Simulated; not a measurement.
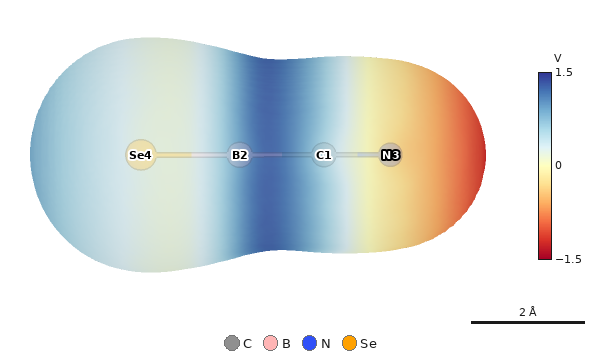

Figure 1: CBNSe. The electrostatic potential painted on the density surface at 0.002 e/bohr³, seen across its widest extent; red is negative and blue positive.

Geometry: BLYP-D3(BJ)/def2-SVP.

These are results of isolated molecule in a Gaussian basis; Kohn-Sham density functional theory, functional PBE0, not measurements.

Q: Where is the surface potential most negative and most positive?

A: The most negative region (about −1.2 V) lies over N3, the most positive (about +1.3 V) over B2. N3 is a likely acceptor of a hydrogen bond.

Cost: the run behind this (4 atoms in its input) took 7.8 s of wall time on one thread of Arm Neoverse V1. The host was shared, and the program was a development build.
